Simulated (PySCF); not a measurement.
# C₄H₁₃B₂NO₂: what the fields show

Input

```
{"job": {"kind": "nmr", "xc": "PBE0", "basis": "pcSseg-1"}, "charge": 0, "multiplicity": 1}
B     -1.174513     0.903881     1.012238
N     -0.715678    -0.237419    -0.057204
C     -1.640308    -0.233440    -1.175697
C     -0.546931    -1.543127     0.616076
C      0.969540    -1.378039     0.572099
C      0.723538    -0.265556    -0.466996
B      1.681645     1.033584    -0.437167
O      2.741835     0.938984    -1.275382
O      1.555413     2.117168     0.338179
H     -1.214871     1.946952     0.428930
H     -0.388630     0.888700     1.914622
H     -2.259085     0.572361     1.384149
H     -2.656125    -0.349672    -0.803551
H     -1.568171     0.721360    -1.692516
H     -1.414079    -1.041325    -1.878050
H     -1.018874    -1.581375     1.595025
H     -0.906259    -2.367827    -0.003672
H      1.379972    -0.999599     1.504386
H      1.551655    -2.231704     0.236543
H      0.786777    -0.702383    -1.470595
H      3.339213     1.687296    -1.229034
H      0.763527     2.140565     0.886768
```

Launched as:

```sh
OMP_NUM_THREADS=1 python probes_run.py task.json out
```

Geometry: GFN2-xTB.

Method: PySCF 2.14.0, PBE0/pcSseg-1, SCF density, gas phase, non-relativistic.

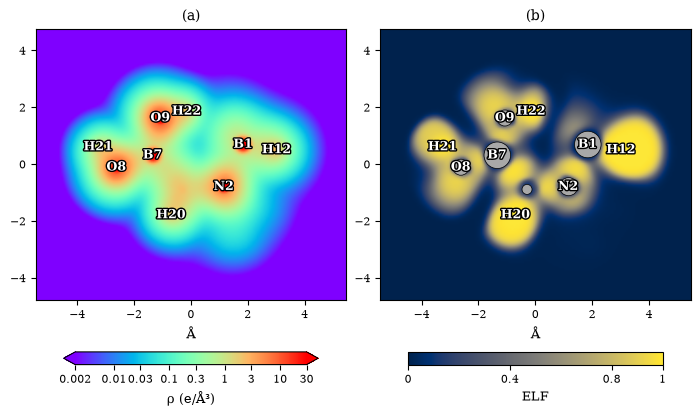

Figure 1. (a) electron density; (b) ELF on the plane of atoms N2, B1 and H12. Grey discs cover the atomic cores in the ELF map.

Q: Interpret the plot.

A: The section cuts through B, N, O and H sites.
B–O (1.34 Å): ρ at the midpoint is about 2.2 e/Å³; the ELF peaks at about 0.90 between the atoms, as expected for a polar covalent bond.
B–N (1.63 Å): the density is about 1.2 e/Å³ at the midpoint; the ELF peaks at about 0.95 between the atoms; a polar covalent bond.
O–H (0.96 Å): ρ is about 3.7 e/Å³ halfway; the ELF climbs to about 1 towards the hydrogen, as it does in any bond to H; an ordinary covalent bond to hydrogen.
The ELF also peaks beside O8 and O9, away from the bonds: lone-pair regions.

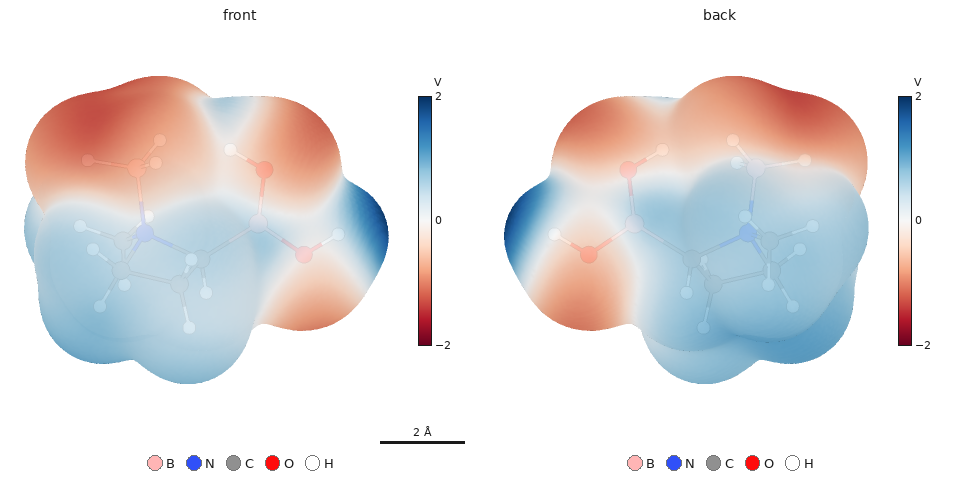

Figure 2. The electrostatic potential painted on the density surface at 0.001 e/bohr³, seen from the front and from behind; red is negative and blue positive.

Q: Which sites attract a positive test charge, and which a negative one?

A: A positive charge is drawn to the negative regions and a negative charge to the positive ones. The most negative region (about −1.3 V) lies over H11, the most positive (about +1.8 V) over H21.

The PBE0/pcSseg-1 NMR shielding run behind this (22 atoms in its input) took 95 s (wall time) on one thread of Arm Neoverse N1, with a peak memory of 1 GiB. The host was shared, so the time is rough.
